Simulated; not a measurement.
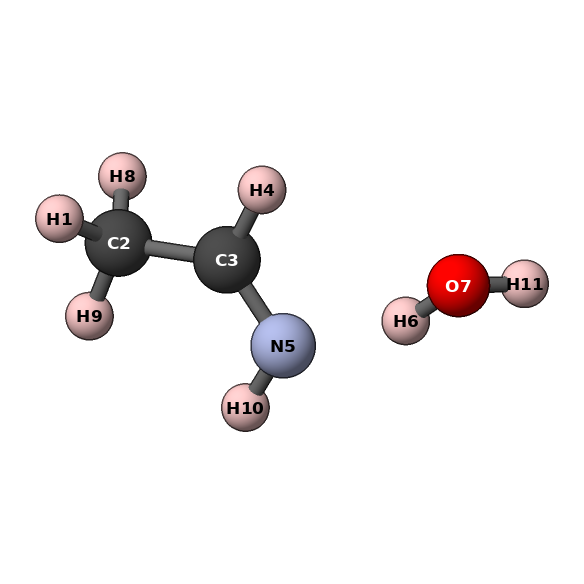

The questions are on Mulliken charges. Computed geometry: PBE0-D4/def2-TZVP optimisation. Method: RKS PBE0-D4/def2-TZVP.

List the Mulliken charges.

```csv
atom,value (e)
H1,0.14
C2,−0.31
C3,0.00
H4,0.13
N5,−0.39
H6,0.34
O7,−0.67
H8,0.14
H9,0.11
H10,0.20
H11,0.31
```

Mulliken values depend strongly on the basis set and can even reverse the polarity of a bond.

The PBE0-D4/def2-TZVP run behind this (11 atoms in its input) took 64 s (wall time) on 4 threads (processor not recorded). The program was a development build.
